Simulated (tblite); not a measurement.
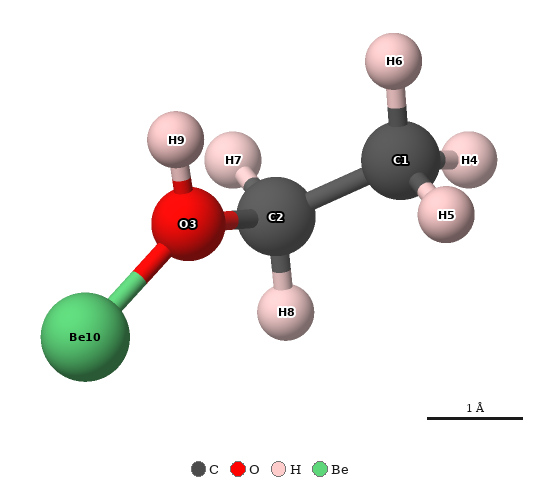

The structure as given in the input (ball-and-stick view, seen at a tilt; atoms are numbered from 1 in the order of the input). Sticks mark near contacts. Bond lengths as drawn: Be–O 1.68 Å, C–C 1.49 Å, C–H 1.08 to 1.12 Å, C–O 1.43 Å and H–O 0.96 Å.

**C₂H₆BeO (charge +2): geometry relaxation (part 1 of 3)**

The run: geometry relaxation of C₂H₆BeO, charge +2. Method and program: GFN2-xTB geometry optimisation, gas phase (tblite 0.8.0).

The run did not end well.

**Input file**
```
{"job": {"kind": "relax", "xc": "GFN2-xTB", "basis": "xTB"}, "charge": 2, "multiplicity": 1}
C     -0.846400     0.286100     0.053500
C      0.431900    -0.402300    -0.283000
O      1.587000     0.279800     0.203100
H     -1.726600    -0.239600    -0.377000
H     -0.866900     1.308100    -0.344100
H     -1.026400     0.367900     1.140000
H      0.416500    -1.442200     0.123000
H      0.573900    -0.490700    -1.346700
H      1.506900     0.358700     1.155600
Be     3.089100     0.564700    -0.485800
```

The first line tells a small driver script what to run in tblite; the rest is the geometry in Å.

Machine: 1 CPU thread, shared host.

Launched with:
```bash
OMP_NUM_THREADS=1 python <driver script> task.json out
```

**The program's output**
```
step      E/eV     max force
  0    -296.02689    3.891
  1    -296.32002    2.410
  2    -296.60369    1.571
  3    -296.66809    1.185
  4    -296.85865    2.355
  5    -296.90426    4.888
  6    -297.11680    3.263
  7    -297.25776    1.138
  8    -297.32606    0.990
  9    -297.37264    0.844
 10    -297.48896    0.709
 11    -297.54553    0.571
 12    -297.59027    0.559
 13    -297.62709    0.678
 14    -297.68589    0.875
 15    -297.77909    0.932
 16    -297.89488    0.982
 17    -298.00730    0.962
 18    -298.11739    0.939
 19    -298.22514    0.970
 20    -298.32864    1.001
 21    -298.42939    1.075
 22    -298.52661    1.357
 23    -298.62438    1.577
 24    -298.72130    1.679
 25    -298.82447    1.523
 26    -298.89380    1.440
 27    -298.97914    0.893
 28    -299.03826    0.833
 29    -299.10663    0.723
 30    -299.16996    0.672
 31    -299.23281    0.864
 32    -299.28531    0.838
 33    -299.33784    0.830
 34    -299.38487    0.708
 35    -299.43209    0.661
 36    -299.47046    0.597
 37    -299.51241    0.524
 38    -299.54330    0.512
 39    -299.57798    0.451
 40    -299.60738    0.502
 41    -299.63807    0.517
 42    -299.66636    0.560
 43    -299.69544    0.572
 44    -299.72298    0.587
 45    -299.75116    0.585
 46    -299.77794    0.572
 47    -299.80497    0.559
 48    -299.83065    0.501
 49    -299.85468    0.521
 50    -299.88009    0.459
 51    -299.89536    0.506
 52    -299.91479    0.584
 53    -299.92929    0.458
 54    -299.94439    0.644
 55    -299.95446    0.313
 56    -299.96880    0.342
 57    -299.98277    0.359
 58    -299.99811    0.534
 59    -300.00818    0.561
 60    -300.02289    0.470
 61    -300.03931    0.370
 62    -300.05580    0.370
 63    -300.07224    0.400
 64    -300.08881    0.416
 65    -300.10496    0.422
 66    -300.12060    0.418
 67    -300.13539    0.406
 68    -300.14963    0.388
 69    -300.16279    0.367
 70    -300.17650    0.337
 71    -300.18658    0.339
 72    -300.20093    0.302
 73    -300.21038    0.330
 74    -300.22206    0.359
 75    -300.23284    0.369
 76    -300.24546    0.373
 77    -300.25770    0.381
 78    -300.27072    0.341
 79    -300.28412    0.353
 80    -300.29379    0.389
 81    -300.30611    0.282
 82    -300.31223    0.304
 83    -300.31837    0.406
 84    -300.32867    0.295
 85    -300.33703    0.365
 86    -300.34185    0.262
 87    -300.34939    0.245
 88    -300.36271    0.199
 89    -300.36682    0.355
 90    -300.37441    0.366
 91    -300.38200    0.276
 92    -300.38758    0.217
 93    -300.39213    0.234
 94    -300.39348    0.172
 95    -300.39707    0.197
 96    -300.39964    0.194
 97    -300.40367    0.178
 98    -300.40685    0.251
 99    -300.41230    0.214
100    -300.41603    0.301
101    -300.41983    0.204
102    -300.42268    0.188
103    -300.42687    0.178
104    -300.43158    0.191
105    -300.43451    0.167
106    -300.43475    0.195
107    -300.43799    0.203
108    -300.43948    0.131
109    -300.44288    0.106
110    -300.44589    0.150
111    -300.44977    0.177
112    -300.45232    0.209
113    -300.45642    0.221
114    -300.46143    0.214
115    -300.46818    0.267
116    -300.47235    0.241
117    -300.47846    0.237
118    -300.48551    0.250
119    -300.49270    0.248
120    -300.49957    0.239
121    -300.50583    0.215
122    -300.51097    0.200
123    -300.51571    0.176
124    -300.51847    0.196
125    -300.52167    0.208
126    -300.52644    0.202
127    -300.53043    0.242
128    -300.53220    0.197
129    -300.53397    0.158
130    -300.53841    0.170
131    -300.54055    0.209
132    -300.54311    0.210
133    -300.54654    0.203
134    -300.54905    0.196
135    -300.55259    0.200
136    -300.55582    0.230
137    -300.55928    0.261
138    -300.56225    0.289
139    -300.56574    0.315
140    -300.56825    0.336
141    -300.57160    0.353
142    -300.57448    0.370
143    -300.57796    0.377
144    -300.58133    0.386
145    -300.58519    0.383
146    -300.58900    0.382
147    -300.59331    0.369
148    -300.59716    0.359
149    -300.60210    0.339
150    -300.60540    0.320
151    -300.60957    0.292
152    -300.61345    0.252
153    -300.61748    0.214
154    -300.62131    0.180
155    -300.62506    0.182
156    -300.62862    0.185
157    -300.63194    0.176
158    -300.63557    0.168
159    -300.63806    0.182
160    -300.64196    0.254
161    -300.64459    0.292
162    -300.64802    0.301
163    -300.65192    0.319
164    -300.65567    0.275
165    -300.65956    0.248
166    -300.66294    0.201
167    -300.66662    0.183
168    -300.66947    0.194
169    -300.67319    0.207
170    -300.67575    0.213
171    -300.67883    0.212
172    -300.68156    0.205
173    -300.68445    0.191
174    -300.68704    0.173
175    -300.68975    0.151
176    -300.69206    0.140
177    -300.69455    0.117
178    -300.69648    0.134
179    -300.69871    0.129
180    -300.70033    0.132
181    -300.70213    0.142
182    -300.70364    0.130
183    -300.70514    0.136
184    -300.70650    0.127
185    -300.70779    0.126
186    -300.70903    0.124
187    -300.71019    0.125
188    -300.71137    0.128
189    -300.71238    0.131
190    -300.71363    0.129
191    -300.71449    0.127
192    -300.71547    0.131
193    -300.71652    0.125
194    -300.71758    0.122
195    -300.71870    0.107
196    -300.71968    0.103
197    -300.72077    0.080
198    -300.72150    0.084
199    -300.72246    0.068
200    -300.72311    0.072
201    -300.72398    0.093
202    -300.72486    0.110
203    -300.72600    0.122
204    -300.72714    0.132
205    -300.72867    0.135
206    -300.73002    0.142
207    -300.73180    0.145
208    -300.73355    0.146
209    -300.73564    0.152
210    -300.73769    0.149
211    -300.74011    0.150
212    -300.74224    0.147
213    -300.74493    0.138
214    -300.74705    0.154
215    -300.74972    0.151
216    -300.75186    0.167
217    -300.75446    0.157
218    -300.75641    0.171
219    -300.75875    0.151
220    -300.76058    0.162
221    -300.76285    0.108
222    -300.76411    0.172
223    -300.76616    0.149
224    -300.76860    0.115
225    -300.77062    0.105
226    -300.77257    0.101
227    -300.77304    0.117
228    -300.77390    0.121
229    -300.77480    0.065
230    -300.77530    0.062
231    -300.77580    0.085
232    -300.77657    0.094
233    -300.77732    0.085
234    -300.77793    0.064
235    -300.77844    0.049
236    -300.77890    0.053
237    -300.77919    0.060
238    -300.77966    0.057
239    -300.78040    0.069
240    -300.78099    0.079
241    -300.78184    0.112
242    -300.78231    0.105
243    -300.78306    0.117
244    -300.78408    0.132
245    -300.78524    0.130
246    -300.78662    0.122
247    -300.78787    0.111
248    -300.78973    0.130
249    -300.79072    0.125
250    -300.79191    0.118
251    -300.79357    0.134
252    -300.79577    0.131
253    -300.79710    0.144
254    -300.79829    0.093
255    -300.79937    0.137
256    -300.80041    0.069
257    -300.80155    0.101
258    -300.80232    0.104
259    -300.80337    0.111
260    -300.80434    0.063
261    -300.80459    0.125
262    -300.80508    0.063
263    -300.80542    0.046
264    -300.80608    0.063
265    -300.80677    0.087
266    -300.80751    0.079
267    -300.80822    0.055
268    -300.80837    0.080
269    -300.80861    0.096
270    -300.80896    0.054
271    -300.80956    0.056
272    -300.81030    0.120
273    -300.81124    0.096
274    -300.81185    0.109
275    -300.81278    0.106
276    -300.81387    0.090
277    -300.81510    0.074
278    -300.81609    0.083
279    -300.81742    0.064
280    -300.81837    0.075
281    -300.81952    0.067
282    -300.82056    0.075
283    -300.82170    0.067
284    -300.82266    0.074
285    -300.82376    0.061
286    -300.82464    0.071
287    -300.82570    0.059
288    -300.82652    0.068
289    -300.82745    0.066
290    -300.82829    0.066
291    -300.82915    0.064
292    -300.82988    0.063
293    -300.83069    0.060
294    -300.83122    0.062
295    -300.83182    0.053
296    -300.83233    0.053
297    -300.83278    0.047
298    -300.83315    0.039
299    -300.83346    0.046
300    -300.83370    0.052
301    -300.83395    0.047
302    -300.83412    0.053
303    -300.83430    0.067
304    -300.83459    0.068
305    -300.83504    0.075
306    -300.83555    0.064
307    -300.83621    0.066
308    -300.83677    0.060
309    -300.83757    0.053
310    -300.83812    0.067
311    -300.83886    0.070
312    -300.83962    0.082
313    -300.84043    0.086
314    -300.84125    0.094
315    -300.84210    0.100
316    -300.84300    0.100
317    -300.84378    0.113
318    -300.84488    0.100
319    -300.84560    0.118
320    -300.84640    0.123
321    -300.84729    0.128
322    -300.84832    0.122
323    -300.84945    0.124
324    -300.85075    0.113
325    -300.85180    0.124
326    -300.85320    0.101
327    -300.85423    0.097
328    -300.85554    0.080
329    -300.85641    0.088
330    -300.85751    0.066
331    -300.85801    0.073
332    -300.85859    0.059
333    -300.85880    0.052
334    -300.85906    0.061
335    -300.85929    0.052
336    -300.85949    0.048
337    -300.85972    0.050
338    -300.86004    0.062
339    -300.86042    0.073
340    -300.86081    0.084
341    -300.86123    0.080
342    -300.86170    0.077
343    -300.86221    0.069
344    -300.86268    0.072
345    -300.86330    0.070
346    -300.86378    0.069
347    -300.86435    0.069
348    -300.86497    0.068
349    -300.86562    0.065
350    -300.86630    0.062
```

**Trajectory as extended XYZ (Å, eV, eV/Å), 46 of the 351 frames kept, from step=0 to step=350**
```
10
Properties=species:S:1:pos:R:3:forces:R:3 step=0 energy=-296.02689
C    -0.8464    0.2861    0.0535   -0.1500  -0.0430  -0.0990
C     0.4319   -0.4023   -0.2830   -1.4650  -1.0420  -0.0350
O     1.5870    0.2798    0.2031    3.6550   0.5990  -1.1930
H    -1.7266   -0.2396   -0.3770    0.4070  -0.0220   0.2380
H    -0.8669    1.3081   -0.3441   -0.0150   0.2670   0.1260
H    -1.0264    0.3679    1.1400   -0.1640   0.0870  -0.0600
H     0.4165   -1.4422    0.1230    0.0260   0.2040  -0.0600
H     0.5739   -0.4907   -1.3467    0.0130  -0.1870  -0.9870
H     1.5069    0.3587    1.1556   -0.2890   0.3450   1.3100
Be    3.0891    0.5647   -0.4858   -2.0190  -0.2100   0.7600
10
Properties=species:S:1:pos:R:3:forces:R:3 step=8 energy=-297.32606
C    -0.7741    0.3550    0.0750   -0.5260  -0.1530  -0.0790
C     0.0851   -0.6019   -0.4632    0.0790   0.1900   0.2920
O     2.0616    0.3394    0.4475    0.1910   0.9690   0.0710
H    -1.6467   -0.2429   -0.3461   -0.1590  -0.0680  -0.2280
H    -0.8889    1.3500   -0.3815    0.0440  -0.2490  -0.0740
H    -1.0454    0.3306    1.1405    0.2850   0.0120  -0.0010
H     0.4320   -1.4530    0.1398   -0.4390  -0.0710  -0.3600
H     0.5013   -0.5225   -1.4765   -0.4000  -0.1340   0.1120
H     1.4400    0.4362    1.2169    0.8020  -0.2660  -0.2890
Be    2.9740    0.5996   -0.5140    0.1220  -0.2280   0.5570
10
Properties=species:S:1:pos:R:3:forces:R:3 step=16 energy=-297.89488
C    -0.8898    0.3045    0.0605   -0.8710  -0.2710  -0.3630
C    -0.2321   -0.7525   -0.5682   -0.0830   0.5080   0.4590
O     2.5261    0.7496    0.6351    0.4090  -0.7510  -0.2760
H    -1.8046   -0.2953   -0.4733    0.6940   0.0450   0.4320
H    -1.0213    1.2699   -0.4681    0.2390  -0.2450   0.3720
H    -1.0426    0.3308    1.1597   -0.0010  -0.0660  -0.6630
H     0.0811   -1.6487    0.0042   -0.2800   0.3630  -0.5510
H     0.0790   -0.6154   -1.6103   -0.1800  -0.4610   0.2100
H     1.9464    0.5287    1.3772   -0.0440   0.4470   0.2210
Be    3.4968    0.7190   -0.2782    0.1170   0.4320   0.1590
10
Properties=species:S:1:pos:R:3:forces:R:3 step=23 energy=-298.62438
C    -1.1716    0.1697   -0.0580    0.3620   0.2470  -0.0680
C    -0.9311   -0.9951   -0.7899    0.4020   0.4110  -0.2310
O     3.6008    1.1122    0.9901    0.1710  -0.1620   0.9810
H    -2.0414   -0.4457   -0.5737   -1.4290  -0.6630   0.0790
H    -1.2898    1.1336   -0.5422    0.3290   0.2770  -0.2530
H    -1.1821    0.2941    1.0255    0.0540  -0.5370  -0.0270
H    -0.7153   -1.9757   -0.3446   -0.1440   0.3530  -0.0330
H    -0.8374   -0.9342   -1.8912    0.1360  -0.1650   0.4640
H     3.0137    1.0079    1.7772    0.1350   0.1410  -0.7040
Be    4.6929    1.2237    0.2454   -0.0180   0.0980  -0.2090
10
Properties=species:S:1:pos:R:3:forces:R:3 step=31 energy=-299.23281
C    -1.4851   -0.0046   -0.2963   -0.3520  -0.4270  -0.2300
C    -1.6992   -1.1711   -1.0427   -0.3540   0.0170   0.3110
O     4.9708    1.6247    1.6080    0.2940  -0.0190  -0.8120
H    -2.7442   -0.7116   -0.5659    0.5830   0.1090  -0.1430
H    -1.4505    1.0009   -0.7445   -0.0740  -0.4620  -0.0110
H    -1.2703   -0.0094    0.7847   -0.1110  -0.1970  -0.4420
H    -1.5758   -2.1896   -0.6284    0.0760   0.5420   0.0550
H    -1.7515   -1.2082   -2.1438    0.0410   0.3630   0.4150
H     4.1593    1.5090    2.1119   -0.0790   0.0310   0.4360
Be    5.9854    1.7504    0.7556   -0.0260   0.0430   0.4200
10
Properties=species:S:1:pos:R:3:forces:R:3 step=39 energy=-299.57798
C    -1.8376   -0.2838   -0.5627   -0.1070  -0.0760   0.0260
C    -2.4659   -1.3400   -1.2256    0.1170   0.2740   0.2880
O     6.2013    2.1424    2.0123    0.2220  -0.1770  -0.0780
H    -3.3606   -0.9003   -0.6225    0.1280   0.1140  -0.2360
H    -1.6858    0.7153   -0.9733   -0.1490  -0.1680  -0.2980
H    -1.4254   -0.3611    0.4455   -0.1730  -0.2630  -0.0510
H    -2.3827   -2.3468   -0.7993    0.1100   0.0280  -0.2070
H    -2.6398   -1.2945   -2.3129   -0.0490   0.0520   0.4450
H     5.3743    1.9808    2.4989    0.1090   0.1400  -0.0520
Be    7.3612    2.2785    1.3783   -0.2060   0.0750   0.1620
10
Properties=species:S:1:pos:R:3:forces:R:3 step=47 energy=-299.80497
C    -2.2187   -0.5807   -0.8408    0.0480  -0.1620   0.0210
C    -3.1983   -1.4434   -1.3436    0.3330   0.3440   0.2890
O     7.4794    2.6271    2.4286    0.0000  -0.0410   0.4030
H    -4.0357   -1.0761   -0.6890   -0.0860   0.1450  -0.1080
H    -1.9321    0.3773   -1.2762   -0.2120  -0.1350  -0.2470
H    -1.6252   -0.8191    0.0467   -0.2680  -0.0940  -0.0310
H    -3.1568   -2.4701   -0.9726    0.1340  -0.2540  -0.1130
H    -3.5097   -1.3287   -2.3880   -0.0340   0.1280   0.1640
H     6.6143    2.4775    2.8561    0.1440   0.0520  -0.2740
Be    8.7217    2.8267    2.0175   -0.0570   0.0170  -0.1030
10
Properties=species:S:1:pos:R:3:forces:R:3 step=54 energy=-299.94439
C    -2.5778   -0.8887   -1.0983   -0.0280  -0.0320  -0.0630
C    -3.8002   -1.4904   -1.3760    0.0720  -0.0760  -0.0520
O     8.6382    3.0622    2.8267   -0.4530  -0.0060   0.4570
H    -4.6661   -1.1774   -0.7521    0.1620   0.1090   0.1570
H    -2.1984   -0.0179   -1.6339   -0.1650  -0.0420   0.0310
H    -1.8787   -1.3278   -0.3852   -0.1270   0.0770  -0.0040
H    -3.7790   -2.5545   -1.0963   -0.1080  -0.0990  -0.0320
H    -4.2275   -1.2358   -2.3583    0.1310   0.0420  -0.0580
H     7.7211    2.9125    3.1265    0.1690  -0.0130  -0.2450
Be    9.9073    3.3082    2.5854    0.3490   0.0420  -0.1920
10
Properties=species:S:1:pos:R:3:forces:R:3 step=62 energy=-300.05580
C    -2.8878   -1.1133   -1.2821   -0.2950   0.0180  -0.0140
C    -4.1746   -1.6201   -1.5043    0.3090   0.1180  -0.0310
O     9.4541    3.3830    3.2026    0.0300   0.0860  -0.3150
H    -4.8284   -1.1893   -0.7083    0.0950   0.0370   0.0490
H    -2.5249   -0.2353   -1.8146   -0.0740  -0.0160  -0.0700
H    -2.1518   -1.5301   -0.5879   -0.3340  -0.1380  -0.0780
H    -4.3103   -2.6875   -1.2713    0.1000  -0.0090   0.0130
H    -4.6653   -1.2773   -2.4290    0.1450  -0.0290   0.1140
H     8.5039    3.2230    3.2931   -0.0810  -0.0580   0.1960
Be   10.7239    3.6374    2.9405    0.1050  -0.0090   0.1360
```

Time and hardware: the GFN2-xTB geometry optimisation behind this (10 atoms in its input) lasted 0.86 s of wall time on one thread of Arm Neoverse V2. The machine was shared with other jobs.
